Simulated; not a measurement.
# Simulated STM of Au(110)-(3x1)-Ag surface alloy, part 2 of 3

Aim: Tersoff-Hamann images and vacuum spectra of Au(110)-(3x1)-Ag surface alloy.

Plane-wave DFT, LDA, built-in PAW (the session's first sound run).

So far, work function, upper face (eV): step 2 (relaxation) 5.11.

## (3) Images and spectra

This step: plane-wave DFT, LDA, built-in PAW; Tersoff-Hamann images.

In the Tersoff-Hamann model the current follows the density of the states between the Fermi level and the bias, at the tip's place. That density is a faint tail, so the mesh is dense, empty bands are added and converged tightly, and narrow windows give the spectrum.

Input file input.yaml:

```yaml
crystal:
  lattice:
    - [4.08, 0.0, 0.0]
    - [0.0, 8.6549870017, 0.0]
    - [0.0, 0.0, 23.2139913345]
  atoms:
    - { symbol: Au, position: [0.0, 1.7e-09, 0.3661584894] }
    - { symbol: Au, position: [0.0, 0.3333333317, 0.3661584894] }
    - { symbol: Au, position: [0.0, 0.6666666667, 0.3661584894] }
    - { symbol: Au, position: [0.5, 0.1666666667, 0.4282976456] }
    - { symbol: Au, position: [0.5, 0.5000000017, 0.4282976456] }
    - { symbol: Au, position: [0.5, 0.8333333317, 0.4282976456] }
    - { symbol: Au, position: [0.0, -0.0007987122, 0.4867671095] }
    - { symbol: Au, position: [0.0, 0.3341320455, 0.4867671095] }
    - { symbol: Au, position: [0.0, 0.6666666667, 0.4891007949] }
    - { symbol: Au, position: [0.5, 0.1666666667, 0.5531379808] }
    - { symbol: Au, position: [0.5, 0.5016217914, 0.5541348623] }
    - { symbol: Au, position: [0.5, 0.831711542, 0.5541348623] }
    - { symbol: Au, position: [0.0, 0.0002548336, 0.6049227428] }
    - { symbol: Au, position: [0.0, 0.3330784997, 0.6049227428] }
    - { symbol: Ag, position: [0.0, 0.6666666667, 0.6083615378] }
kpoints:
  mp_grid: { grid: [14, 8, 1] }
hamiltonian:
  xc: lda
scf:
  occupations: { method: fermi_dirac, width: 0.05 }
  convergence: { dr2_threshold: 1.0e-09 }
  n_extra_bands: 30
efield:
  axis: 3
  dipole_correction: true
  ramp_position: 0.97
  ramp_width: 0.06
output:
  band_densities:
    - { e_range: [-0.3, 0] }
    - { e_range: [-1.0, 0] }
    - { e_range: [-2.0, 0] }
    - { e_range: [0, 0.3] }
    - { e_range: [0, 1.0] }
    - { e_range: [0, 2.0] }
    - { e_range: [-2.0, -1.8] }
    - { e_range: [-1.8, -1.6] }
    - { e_range: [-1.6, -1.4] }
    - { e_range: [-1.4, -1.2] }
    - { e_range: [-1.2, -1.0] }
    - { e_range: [-1.0, -0.8] }
    - { e_range: [-0.8, -0.6] }
    - { e_range: [-0.6, -0.4] }
    - { e_range: [-0.4, -0.2] }
    - { e_range: [-0.2, 0.0] }
    - { e_range: [0.0, 0.2] }
    - { e_range: [0.2, 0.4] }
    - { e_range: [0.4, 0.6] }
    - { e_range: [0.6, 0.8] }
    - { e_range: [0.8, 1.0] }
    - { e_range: [1.0, 1.2] }
    - { e_range: [1.2, 1.4] }
    - { e_range: [1.4, 1.6] }
    - { e_range: [1.6, 1.8] }
    - { e_range: [1.8, 2.0] }
  band_residual_tolerance: 0.0001
  dos: { projected: true, e_range: [-5, 4] }
  write_potential: true
  write_density: true
  volumetric_format: npy
```

Started as:

```bash
> dft run input.yaml --threads 4 --pin off --max-ram 12288MiB --backend cpu --events-out ev --progress --plain --runs-dir out
```

Numbers of over 12 decimals in the logs are rounded to 6 here.

What it wrote:

```text
[...]
Crystal: 15 atoms, lattice volume = 819.741 Å³
Basis set: ecut = 420 eV, 15949 PW (Γ)
Bands: 173, of which v1, the nominal top of the filled ones, is band 143 counted from 1 (142 counted from 0)
Symmetry: 4 space group operations
[...]
k-points: 40 of 112
[...]
SCF iter   1: F=—  HF=-187561.213749 eV  |F-HF|=—  |Δ(HF+E_count)|=         —  Δρ=5.16e-3  dr2=3.82e-1  ethr=1.77e-3  p=0.041 e·Å  D=9.10e-3 V/Å  ΔV_dip=-0.21 eV  dr2_dipole=1.12e-2  V_vac-E_F(+/−)=4.78/4.99 eV  ⟨swp⟩=7.8  Hψ=30221  notcnv=0  defer=412
[...]
SCF iter  10: F=-187561.156426 eV  HF=-187561.156426 eV  |F-HF|=4.07e-10  |Δ(HF+E_count)|=   1.18e-8  Δρ=1.38e-7  dr2=2.21e-10  ethr=1.00e-12  p=0.046 e·Å  D=1.02e-2 V/Å  ΔV_dip=-0.24 eV  dr2_dipole=3.76e-13  V_vac-E_F(+/−)=5.12/5.35 eV  ⟨swp⟩=24.8  Hψ=33308  notcnv=0
SCF 1 converged in 10 iterations: F = -187561.156426 eV  dr2 = 2.21e-10
[...]
SCF converged after 10 iterations
Free energy (F): -187561.156426 eV
[...]
Internal energy: -187561.116723 eV  (E = F + TS)
E sigma→0 (E₀):  -187561.136574 eV
Entropy (-TS):   -0.039703 eV (-2.647 meV/atom)
Fermi energy:    2.604503 eV
Dipole field:    D = 0.010210 V/Å  (p = 0.046254 e·Å, saw-weighted, corrected)
Work function:   Φ+ = 5.1172 eV   Φ− = 5.3543 eV
[...]
--- Band table (eV; the first three rows and the last of 40) ---
  k-point 0: bands = [... 139 lower, 1.0320, 1.1259, 1.4052, 2.5712, 2.6305, 3.3570, 4.9997, 5.3739, ... 26 higher]
  k-point 1: bands = [... 139 lower, 1.0489, 1.0898, 1.4255, 2.2818, 3.0115, 3.3973, 4.9013, 5.0276, ... 26 higher]
  k-point 2: bands = [... 139 lower, 1.3656, 1.4804, 1.6209, 2.0404, 3.4803, 3.5434, 4.1374, 4.6152, ... 26 higher]
  k-point 39: bands = [... 139 lower, 1.7802, 1.8433, 2.3098, 2.4445, 2.9321, 3.1421, 3.6911, 3.8363, ... 26 higher]
--- Band densities, each state counted as filled ---
  window                                       electrons  max residual (eV)  cut levels
  e_range: [-0.3, 0]                            1.250000             3.3e-6           0
  e_range: [-1, 0]                              4.642857             3.3e-6           0
  e_range: [-2, 0]                             21.267857             3.3e-6           0
  e_range: [0, 0.3]                             1.553571             2.2e-5           0
  e_range: [0, 1]                               4.910714             3.3e-5           0
  e_range: [0, 2]                              10.339286             3.3e-5           0
  e_range: [-2, -1.8]                           7.017857             1.8e-6           0
  e_range: [-1.8, -1.6]                         5.910714             1.8e-6           0
  e_range: [-1.6, -1.4]                         1.696429             1.6e-6           0
  e_range: [-1.4, -1.2]                         0.928571             1.5e-6           0
  e_range: [-1.2, -1]                           1.071429             2.0e-6           0
  e_range: [-1, -0.8]                           1.089286             2.2e-6           0
  e_range: [-0.8, -0.6]                         1.232143             2.0e-6           0
  e_range: [-0.6, -0.4]                         0.714286             1.8e-6           0
  e_range: [-0.4, -0.2]                         1.017857             1.7e-6           0
  e_range: [-0.2, 0]                            0.589286             3.3e-6           0
  e_range: [0, 0.2]                             1.232143             1.6e-5           0
  e_range: [0.2, 0.4]                           0.678571             2.2e-5           0
  e_range: [0.4, 0.6]                           0.785714             3.3e-5           0
  e_range: [0.6, 0.8]                           1.160714             2.8e-5           0
  e_range: [0.8, 1]                             1.053571             2.7e-5           0
  e_range: [1, 1.2]                             1.214286             1.9e-5           0
  e_range: [1.2, 1.4]                           1.000000             1.5e-5           0
  e_range: [1.4, 1.6]                           1.178571             2.9e-5           0
  e_range: [1.6, 1.8]                           1.107143             1.7e-5           0
  e_range: [1.8, 2]                             0.928571             1.8e-5           0
```

Elapsed: 5.2 min, on 4 threads of Arm Neoverse V1, shared host; peak memory 6.7 GiB; 21 min of CPU time.

This step gave:

```yaml
energy_at_zero_smearing: -187561.1366 eV
work_function_upper_face: 5.117 eV
work_function_lower_face: 5.354 eV
dipole_along_the_normal: 0.04625 e·Å
decay_constant_at_minus_0p3_v: 1.302 Å⁻¹
decay_constant_at_minus_1_v: 1.294 Å⁻¹
decay_constant_at_minus_2_v: 1.302 Å⁻¹
decay_constant_at_plus_0p3_v: 1.311 Å⁻¹
decay_constant_at_plus_1_v: 1.114 Å⁻¹
decay_constant_at_plus_2_v: 1.067 Å⁻¹
step_between_the_vacuum_levels: -0.2370 eV
```

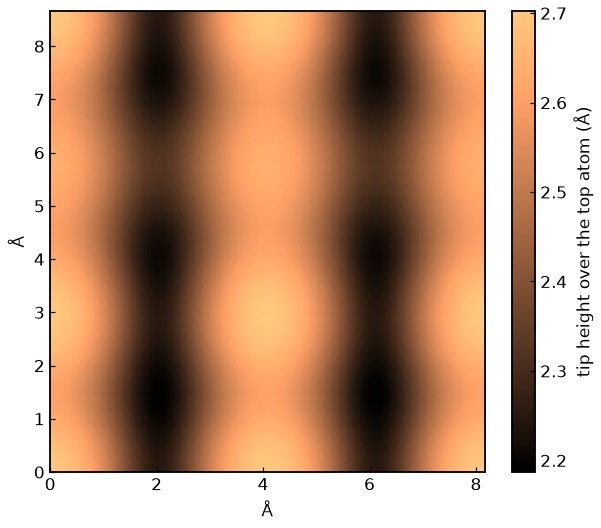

Tip height over the top atom over a1 and a2. Constant current at the density 1.090e-04 e/Å^3, sample bias +0.3 V. The cell is repeated, with its origin at the lower left corner.

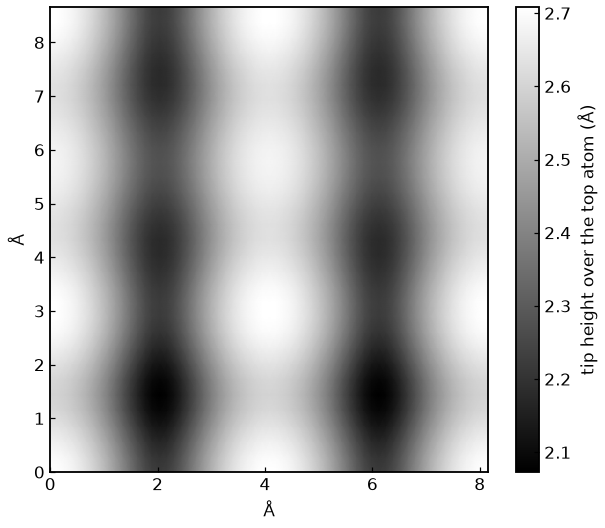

Tip height over the top atom over a1 and a2. Constant current at the density 6.216e-04 e/Å^3, sample bias +1 V. The cell is repeated, with its origin at the lower left corner.

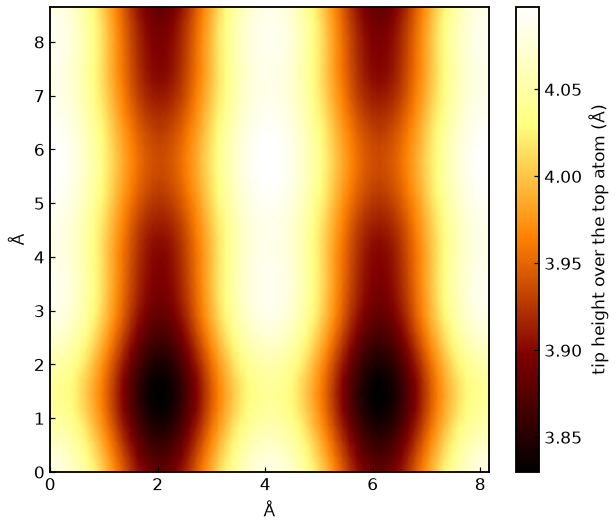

Tip height over the top atom over a1 and a2. Constant current at the density 2.279e-05 e/Å^3, sample bias +1 V. The cell is repeated, with its origin at the lower left corner.

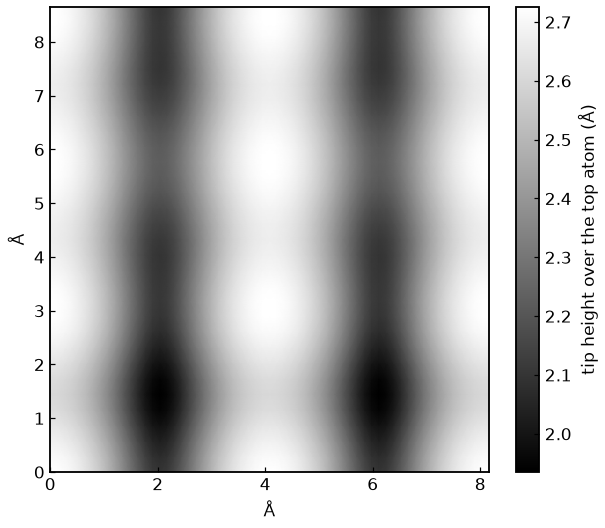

Tip height over the top atom over a1 and a2. Constant current at the density 2.159e-03 e/Å^3, sample bias +2 V. The cell is repeated, with its origin at the lower left corner.

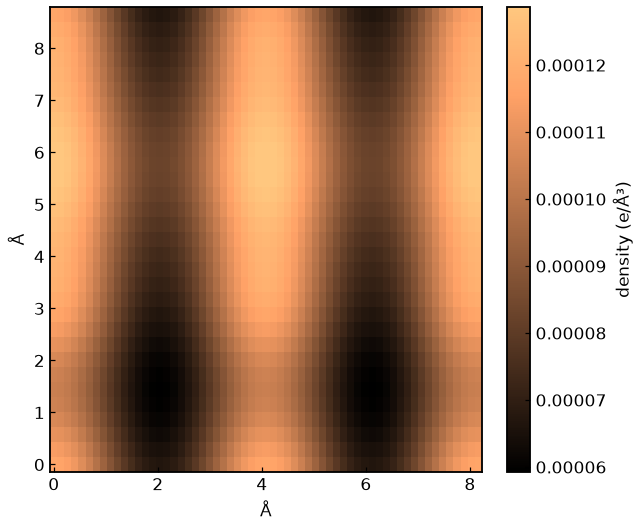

Density over a1 and a2. Constant height 4 Å over the top atom, sample bias +2 V. The cell is repeated, with its origin at the lower left corner.

Local density of states 4 A over the top atom against energy, zero at the Fermi level; values in e/(Å³ eV):

| energy (eV) | mean over the cell | over Ag (atom 15) | over Au (atom 13) |
| --- | --- | --- | --- |
| -1.90 | 2.2e-6 | 3.9e-6 | 3.9e-6 |
| -1.70 | 2.9e-6 | 2.7e-6 | 6.1e-6 |
| -1.50 | 8.8e-7 | 7.8e-7 | 1.7e-6 |
| -1.30 | 2.3e-6 | 2.2e-6 | 3.3e-6 |
| -1.10 | 2.6e-5 | 3.1e-5 | 3.4e-5 |
| -0.90 | 1.3e-5 | 1.6e-5 | 1.8e-5 |
| -0.70 | 1.3e-5 | 1.3e-5 | 1.6e-5 |
| -0.50 | 8.8e-6 | 1.0e-5 | 1.1e-5 |
| -0.30 | 1.1e-5 | 1.4e-5 | 1.6e-5 |
| -0.10 | 4.2e-6 | 4.6e-6 | 5.1e-6 |
| 0.10 | 1.0e-5 | 1.3e-5 | 1.4e-5 |
| 0.30 | 3.8e-6 | 3.1e-6 | 4.9e-6 |
| 0.50 | 8.9e-6 | 1.2e-5 | 1.3e-5 |
| 0.70 | 2.7e-5 | 3.2e-5 | 3.4e-5 |
| 0.90 | 6.4e-5 | 8.4e-5 | 7.4e-5 |
| 1.10 | 7.5e-5 | 9.7e-5 | 9.0e-5 |
| 1.30 | 6.3e-5 | 8.1e-5 | 8.1e-5 |
| 1.50 | 7.5e-5 | 1.1e-4 | 8.6e-5 |
| 1.70 | 7.4e-5 | 1.1e-4 | 8.7e-5 |
| 1.90 | 7.3e-5 | 1.1e-4 | 1.0e-4 |

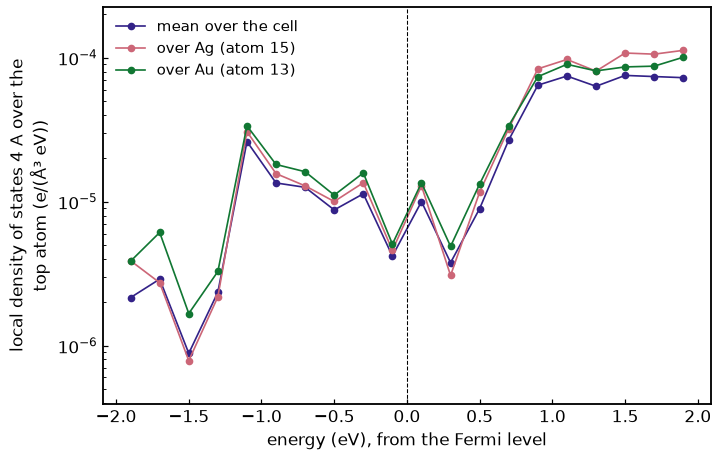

Local density of states 4 A over the top atom, plotted against energy.

States from 0 to 2 eV. The planar mean of the window's density by height over the top atom:

| height over the top atom (Å) | planar mean of the window's density (e/Å³) |
| --- | --- |
| 1.50 | 0.0133 |
| 1.75 | 0.00885 |
| 2.00 | 0.00565 |
| 2.25 | 0.00352 |
| 2.50 | 0.00216 |
| 2.75 | 0.00131 |
| 3.00 | 7.8e-4 |
| 3.25 | 4.6e-4 |
| 3.50 | 2.7e-4 |
| 3.75 | 1.6e-4 |
| 4.00 | 9.5e-5 |
| 4.25 | 5.5e-5 |
| 4.50 | 3.2e-5 |
| 4.75 | 1.9e-5 |
| 5.00 | 1.1e-5 |
| 5.25 | 6.4e-6 |
| 5.50 | 3.7e-6 |
| 5.75 | 2.2e-6 |
| 6.00 | 1.3e-6 |
| 6.25 | 7.4e-7 |
| 6.50 | 4.3e-7 |
| 6.75 | 2.5e-7 |
| 7.00 | 1.4e-7 |
| 7.25 | 8.2e-8 |

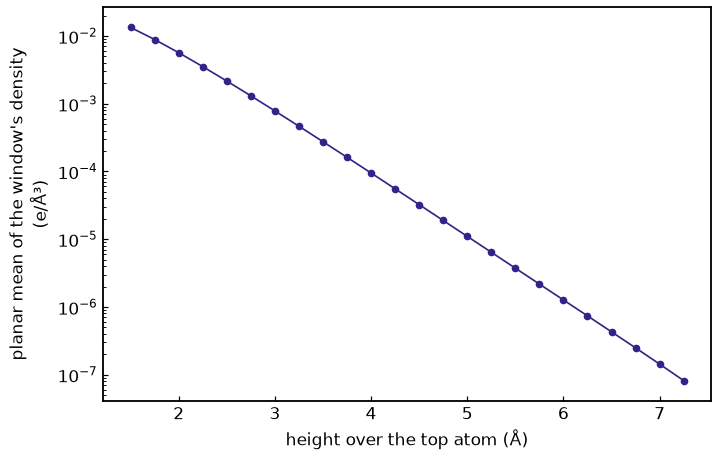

Planar mean of the window's density against height over the top atom.

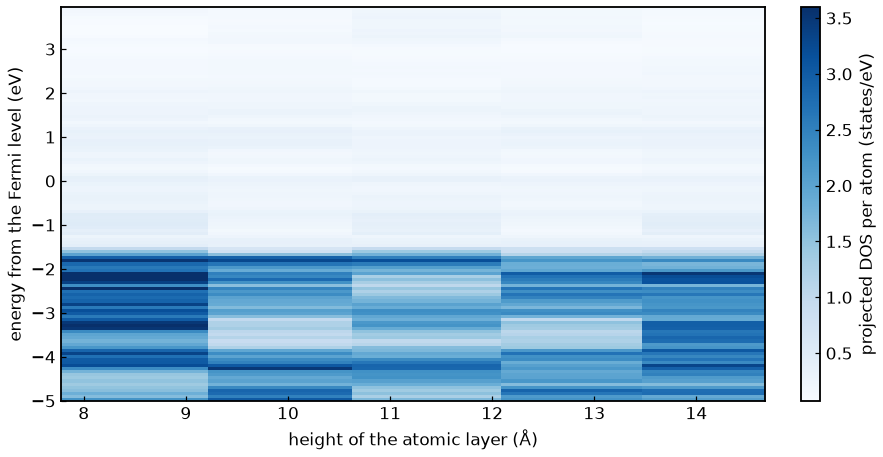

Projected DOS per atom over height of the atomic layer and energy from the Fermi level. Layers: Au3 Au3 Au3 Au3 AgAu2 from below.

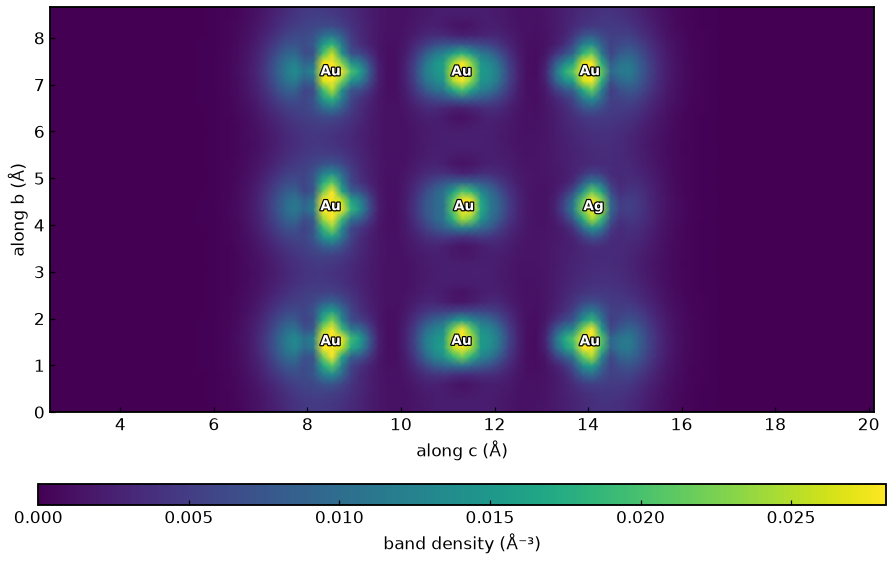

Band density in the cb plane at fractional x = 0.000, with atoms of Au and Ag within 0.2 Å of it. The map starts off the cell's origin, so that atoms lie inside it. The far vacuum is left out of the map.

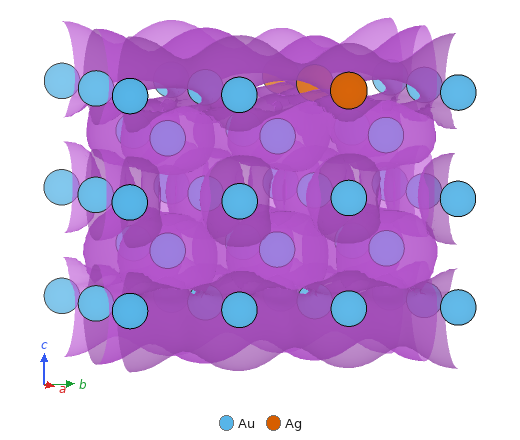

Surface of band density = 0.003 Å⁻³, which holds about 70 % of the integral of its size. 2×1×1 cells are drawn.

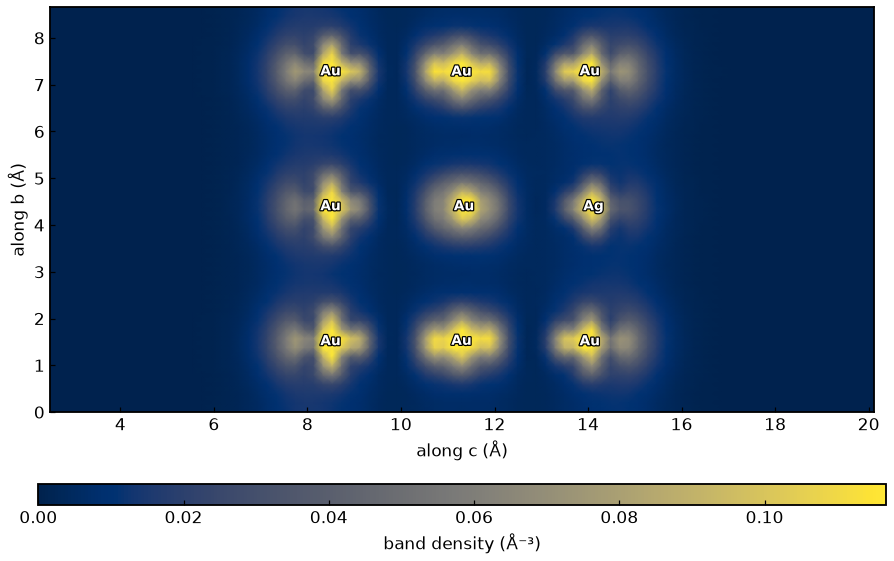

Band density in the cb plane at fractional x = 0.000, with atoms of Au and Ag within 0.2 Å of it. The map starts off the cell's origin, so that atoms lie inside it. The far vacuum is left out of the map.

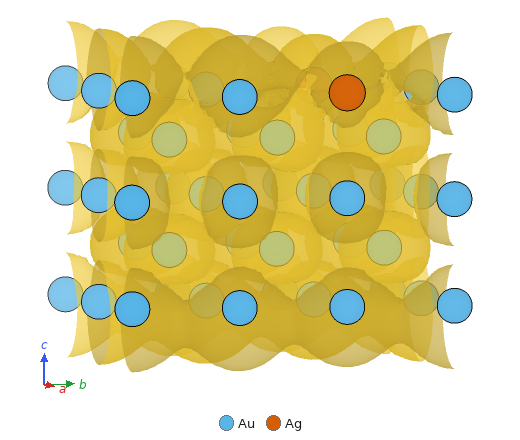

Surface of band density = 0.011 Å⁻³, which holds about 70 % of the integral of its size. 2×1×1 cells are drawn.

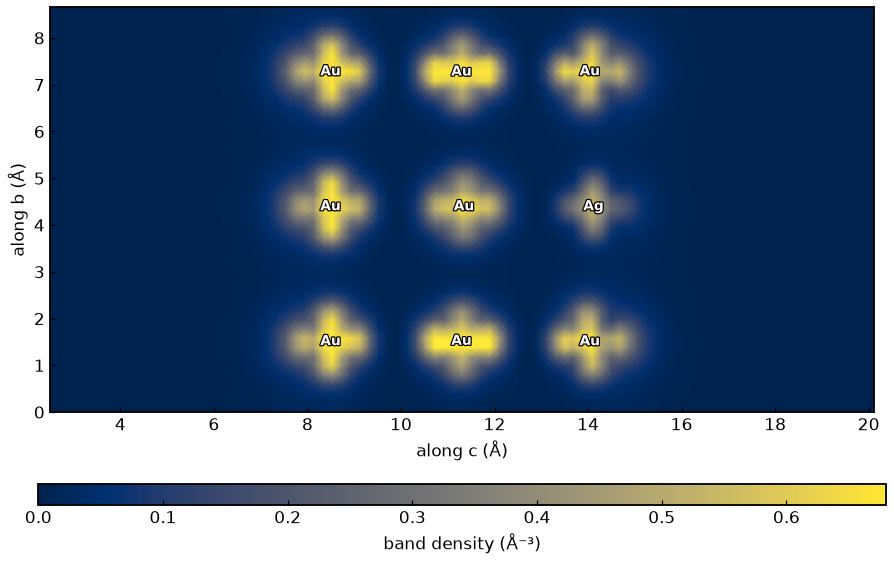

Band density in the cb plane at fractional x = 0.000, with atoms of Au and Ag within 0.2 Å of it. The map starts off the cell's origin, so that atoms lie inside it. The far vacuum is left out of the map.

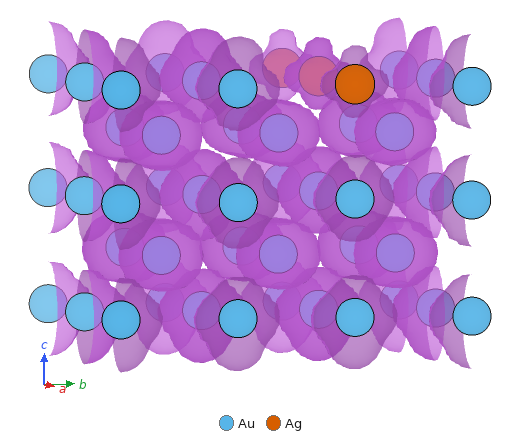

Surface of band density = 0.093 Å⁻³, which holds about 70 % of the integral of its size. 2×1×1 cells are drawn.

By hand: a state at energy E under a flat barrier decays with κ = 0.512 √(barrier in eV) Å⁻¹. For the window at +0.3 V the mean barrier is 5.12 − (+0.15) = 4.97 eV, so κ = 1.14 Å⁻¹ for states at the zone centre; the fit gives 1.31 Å⁻¹. It is larger, as for states with momentum along the surface, which decay faster.

Over the biases and setpoints the corrugation runs from 0.22 to 0.79 Å.

[end of part 2 of 3]

[Logs are printed without paths, hosts, clocks, repeated set-up lines and the standing remarks that a program may print on its own settings, such as how far it seeks lower states.]

[Hosts, paths, dates, database ids (printed as entryN), source tags and the programs' standing remarks are cut or masked in the printed files.]
